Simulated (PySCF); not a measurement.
## A study: WO2Me2 (C$_{2}$H$_{6}$O$_{2}$W)

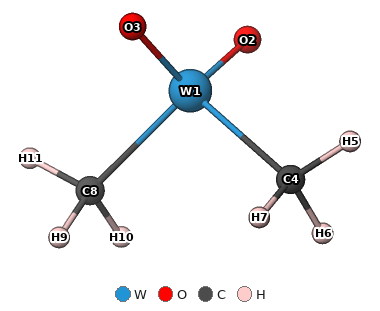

The molecule, with its atoms numbered as below. No frequency check shows the geometry to be a minimum.

Coordinates in Å:

```
W1       0.0005    0.1189    0.0003
O2      -0.0053    0.9607   -1.4601
O3      -0.0037    0.9405    1.4718
C4       1.7479   -1.2392   -0.0056
H5       2.7230   -0.7274   -0.0913
H6       1.7292   -1.9560   -0.8520
H7       1.8309   -1.8555    0.9115
C8      -1.7442   -1.2450   -0.0061
H9      -1.7141   -1.9807    0.8239
H10     -1.8338   -1.8421   -0.9353
H11     -2.7218   -0.7415    0.1001
```

Part 1: Bonding charge

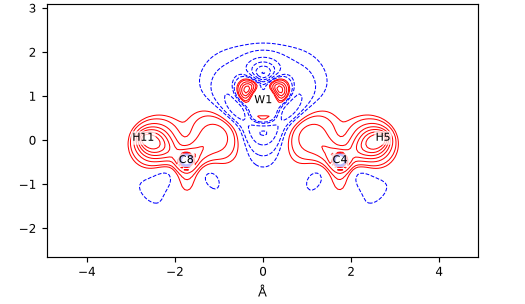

Deformation density (molecule less spherical, spin-averaged free atoms) in the plane of W1, C4, H5, C8 and H11; contours at ±0.05 to ±0.8 e/Å³; solid red lines: gain, dashed blue lines: loss.

Method: ωB97X/def2-SVPD; geometry: GFN2-xTB; program: PySCF. Core potentials replace the inner electrons of W; spin–orbit coupling isn't included. This is a single-reference result, which may miss multireference character in this system.

Question: Describe the bonding that the map shows.

Answer: C4–H5 and C8–H11: +0.62 e/Å³ at the bond critical point (bond length 1.10 Å). W1–C4 and W1–C8: +0.23 e/Å³ at the bond critical point (bond length 2.21 Å). In all, 2.8 electrons gather in the regions of gain relative to the promolecule.

Part 2: Bond critical points

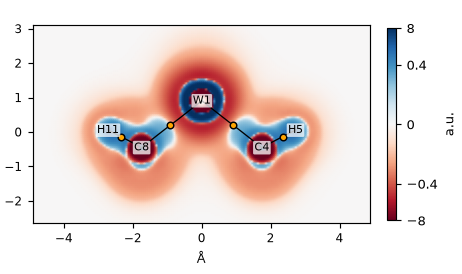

Negative Laplacian of the density (−∇²ρ) in the plane of W1, C4, H5, C8 and H11 (blue positive, red negative, colour scale in a.u., logarithmic beyond ±0.04), with bond paths and bond critical points (dots).

Question: Sort the bonds in the plane by the sign of ∇²ρ at their critical points.

Answer: Concentrated (∇²ρ < 0): C4–H5 and C8–H11 (−0.91 a.u.); W1–C4 and W1–C8 (0.00 a.u.). At none is it depleted.

Question: Where along C4–H5 does the critical point lie?

Answer: 0.69 Å from C4 and 0.41 Å from H5.

Part 3: Local ionisation energy

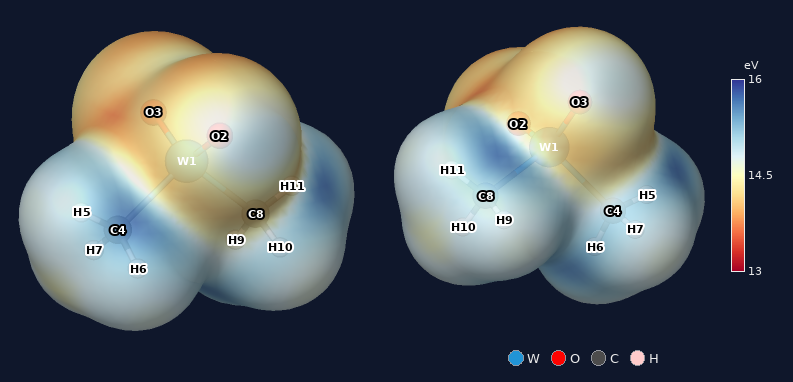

Average local ionisation energy on the surface of electron density 0.001 a.u. (back view left, front view right).

Question: Where are the most loosely bound electrons on this surface?

Answer: The lowest value is 13.7 eV, near H5 (2.11 Å) and W1 (2.24 Å), over C4 (2.5 Å), and at like points elsewhere. Further minima include 13.9 eV, 1.8 Å from O3, and at like points elsewhere; 14.1 eV, 1.9 Å from O2. For comparison, the highest occupied orbital lies at −11.4 eV.

Part 4: Removing or adding an electron

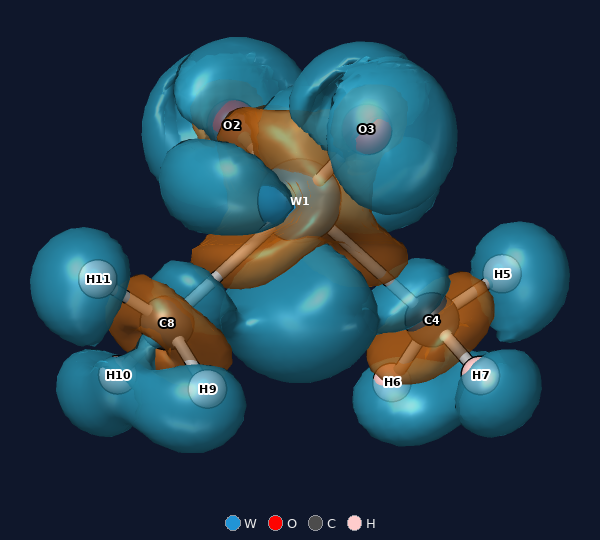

Fukui function f⁺ = ρ(N+1) − ρ(N) at fixed geometry, surfaces at ±0.015 e/Å³ (light blue positive, orange negative).

Level of theory: PBE0/def2-SVPD (PySCF), at a geometry from GFN2-xTB. Core potentials replace the inner electrons of W; spin–orbit coupling isn't included. This is a single-reference result, which may miss multireference character in this system.

Question: On which atoms does the density change most on addition of an electron?

Answer: f⁺ (Hirshfeld-condensed) is largest on W1 (0.31); the vertical electron affinity is 1.30 eV (the stability of the anion's solution wasn't checked; the anion's highest orbital has positive energy, so this value and f⁺ depend on the basis). Condensed values hint at sites of nucleophilic attack but needn't mark the atom that reacts. Orbital relaxation makes it negative in places (0.27 e in all).

| atom | f⁺ | charge |
| --- | --- | --- |
| W1 | +0.31 | +0.92 |
| O2 | +0.14 | −0.36 |
| O3 | +0.14 | −0.36 |
| C4 | +0.05 | −0.24 |
| H5 | +0.06 | +0.05 |
| H6 | +0.05 | +0.04 |
| H7 | +0.05 | +0.04 |
| C8 | +0.05 | −0.24 |
| H9 | +0.05 | +0.04 |
| H10 | +0.05 | +0.04 |
| H11 | +0.06 | +0.05 |

Timing: of two timed runs behind this (inputs of 11 atoms), the shorter took 23 s of wall time and the longer 90 s, on one thread of Intel Xeon 6975P-C (Granite Rapids). The hosts were shared with other jobs.
